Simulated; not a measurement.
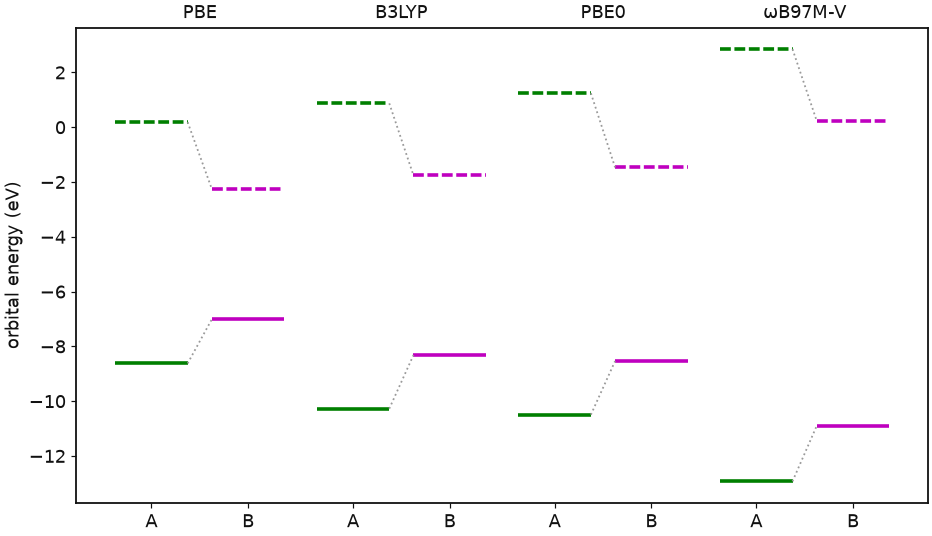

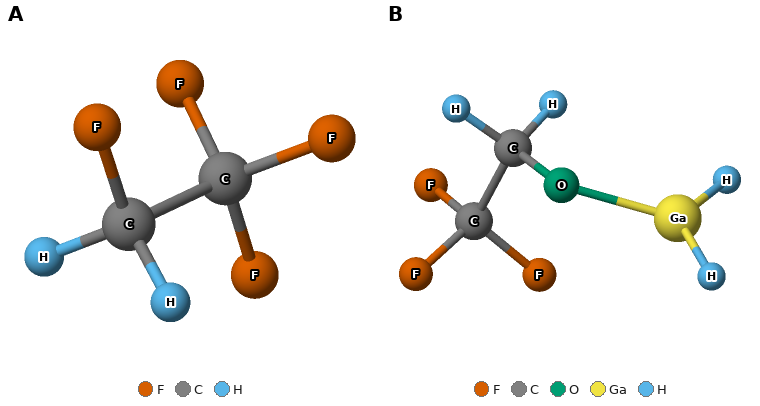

One change: A, C₂H₂F₄ (SMILES FCC(F)(F)F), becomes B, C₂H₄F₃GaO (SMILES FC(F)(F)C[O][GaH2]). F on C is replaced by GaH₂O (bound through O). HOMO (solid) and LUMO (dashed) computed in def2-TZVPP at PBE0-D4/def2-TZVP geometries, both minima by their frequencies, gas phase. Empty levels above zero depend strongly on the basis.

> What does the change do to HOMO and LUMO?

PBE: the HOMO rises by 1.61 eV, the LUMO falls by 2.44 eV, and the separation goes from 8.81 to 4.75 eV. B3LYP: the HOMO rises by 1.96 eV, the LUMO falls by 2.63 eV, and the separation goes from 11.15 to 6.56 eV. PBE0: the HOMO rises by 1.96 eV, the LUMO falls by 2.71 eV, and the separation goes from 11.74 to 7.07 eV. ωB97M-V: the HOMO rises by 2.02 eV, the LUMO falls by 2.62 eV, and the separation goes from 15.78 to 11.14 eV.

> Do the functionals agree on the effect?

They agree on the direction for both levels; the HOMO shift lies between 1.61 and 2.02 eV and the LUMO shift between −2.71 and −2.44 eV, while the separations themselves differ by up to 7.0 eV between functionals.

Known limits of this run: one conformer of each flexible molecule.
